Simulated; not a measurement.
# Relaxation around Pb on the Al site in AlN

Pb on the Al site in AlN, a crystal with space group F4̄3m: charge state −1, in a supercell of 54 atoms. The atoms were relaxed with r²SCAN.

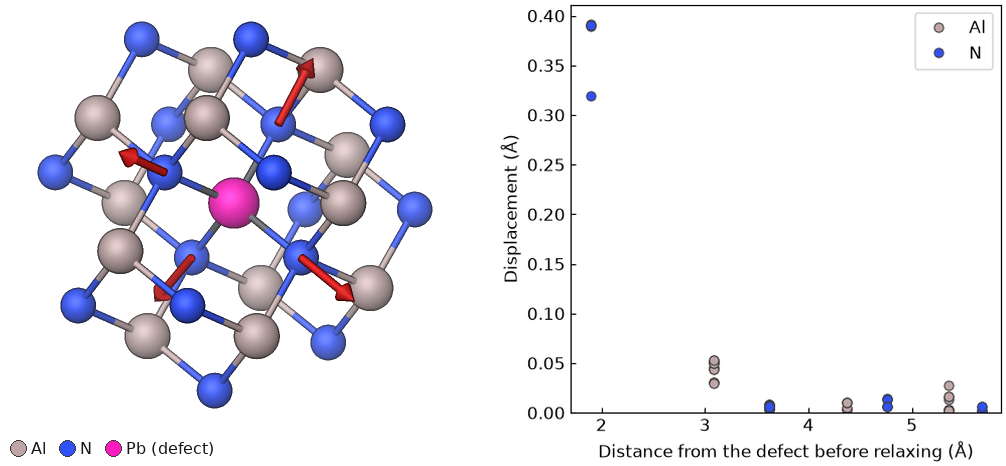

Left: the surroundings of the defect before relaxing, with arrows 4 times as long as the displacements. Right: how far each other atom moves.

The nearest neighbours of the Pb atom are four N. Their distance from it grows from 1.89 to 2.26 Å on average. The largest displacement of another atom is 0.39 Å; beyond 4.6 Å, half the shortest distance between a defect and its periodic image, no atom moves by more than 0.03 Å.

Measured cost: 81 s on 4 threads of Arm Neoverse V1, shared host (relaxation of atoms, r2SCAN, Al26PbN27, 54 atoms, charge -1, k-mesh 1×1×1, cutoff 500 eV).
